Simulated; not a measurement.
# How atoms move in liquid aluminium

76 atoms of aluminium, liquid at about 950 K and 2.38 g/cm³, followed by molecular dynamics with forces from PBE+D3(BJ). The left panel shows the mean square of the distance that atoms have moved after a given time, the right one g(r), the number of pairs at each distance against that of a uniform spread, up to 5.5 Å.

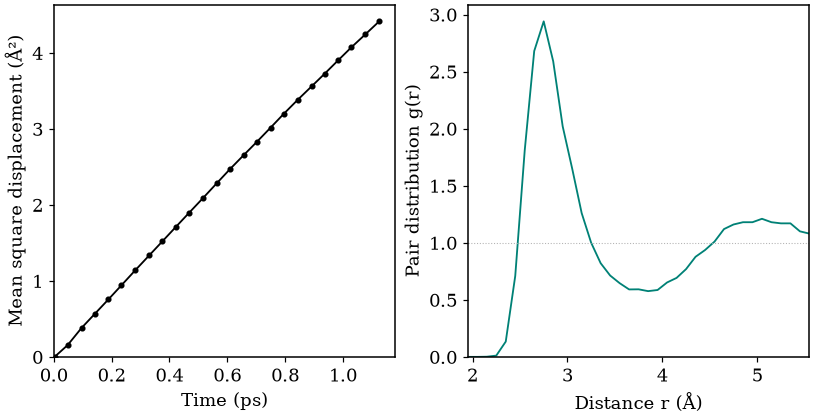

Al reaches 4.4 Å² after 1.1 ps. The slope of the second half, divided by six, gives a diffusion coefficient of about 6 × 10⁻⁵ cm²/s; a run this short in a cell this small gives such values only roughly. The first peak of g(r), at about 2.8 Å, is the distance to the nearest neighbours.

Values given without a source come from calculations.

Run time: 34 min on 8 threads of Arm Neoverse V2, shared host (dynamics of 1000 steps, PBE+D3(BJ), Al, 76 atoms, k-mesh 1×1×1, cutoff 420 eV).
